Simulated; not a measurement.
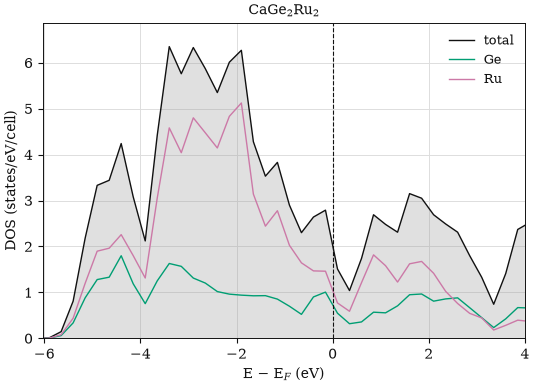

Density of states. Energies are counted from the Fermi level. The partial curves are projected on Löwdin-orthogonalised atomic shells.

Structure: CaGe₂Ru₂, space group I4/mmm, 5 atoms in the cell, a structure borrowed from another compound.

Level of theory: DFT with r2SCAN, PAW plane waves, spin-orbit coupling, U = 4.16 eV, J = 0.99 eV on Ru d, 5×5×5 k mesh, 500 eV cutoff, Fermi-Dirac smearing of 0.088 eV.

### What is the density of states at the Fermi level?

It is a metal. The density of states at the Fermi level isn't well fixed here: it changes fast, and within 0.3 eV it runs from 1.1 to 2.8 per eV and cell.

### What carries the states at the Fermi level?

By projected weight, the states within 0.3 eV of the Fermi level are Ru (60 %) and Ge (40 %).

The run is magnetic, with a net spin moment of 1.2 μB a cell, so time reversal doesn't pair the spinor levels. The structure was built from a prototype or by substitution, so it need not be a known phase. The atoms aren't at rest in this cell (largest force 0.8 eV/Å), so the relaxed material can differ.

The run behind this (5 atoms in its input) needed 7.2 min of wall time on 2 threads (processor not recorded). The program was a development build.
